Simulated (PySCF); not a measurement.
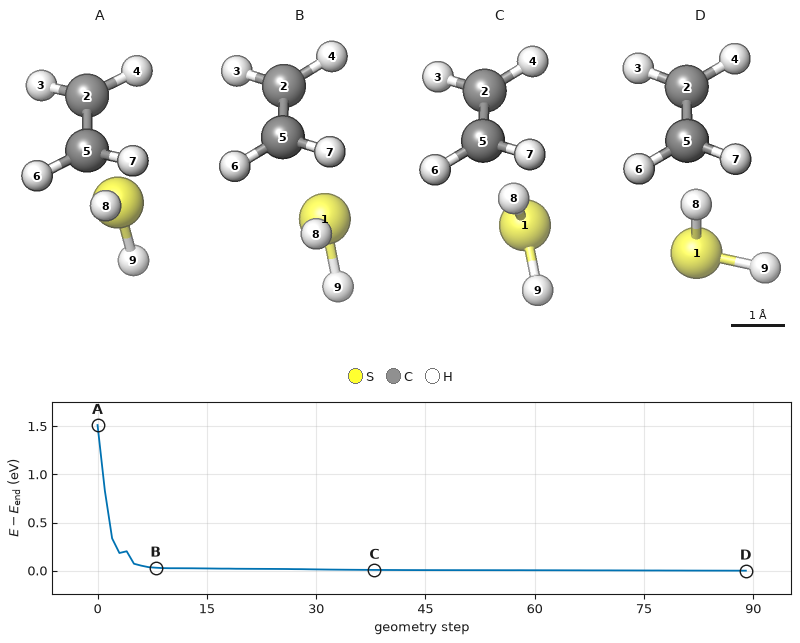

Frames of a relaxation of C2H6S (started from a transition state, displaced along its imaginary mode), marked on the history of the run. The picture is a ball-and-stick view, seen from a free direction.

Computed with RKS PBE0-D4/def2-TZVP, density fitting in PySCF. 

Q: Describe the path.

A: The relaxation stopped without meeting its thresholds, so the last structure isn't shown to be converged. The energy falls by 1.513 eV in 89 geometry steps. S1 moves most after the best rigid fit: 1.21 Å. By element the largest moves are S 1.21 Å, H 1.08 Å, C 0.28 Å. Among the contacts that change: S1–C2 2.692 → 4.033 Å, S1–C5 2.765 → 3.981 Å, C5–H8 1.551 → 2.672 Å, S1–H8 1.445 → 1.345 Å. Bond angles that change, for instance: H8–S1–H9 125.8° → 92.5°, H3–C2–H4 114.3° → 116.6°. The run took 18 min on 4 threads of Intel Xeon @ 2.50GHz, on a shared host. From step 0 to 8: H8 moves most (0.89 Å), energy −1.482 eV. From step 8 to 38: H8 moves most (0.78 Å), energy −0.023 eV. From step 38 to 89: H9 moves most (0.73 Å), energy −0.008 eV.

```
step  E − E(0), eV
   0        0.0000
   1       -0.6803
   2       -1.1775
   3       -1.3295
   4       -1.3113
   5       -1.4411
   6       -1.4608
   7       -1.4765
   8       -1.4823
   9       -1.4864
  10       -1.4876
  14       -1.4891
  18       -1.4917
  22       -1.4942
  27       -1.4970
  31       -1.5008
  35       -1.5038
  39       -1.5057
  43       -1.5068
  47       -1.5074
  52       -1.5078
  56       -1.5082
  60       -1.5086
  64       -1.5092
  68       -1.5099
  72       -1.5104
  77       -1.5111
  81       -1.5120
  85       -1.5126
  89       -1.5130
```
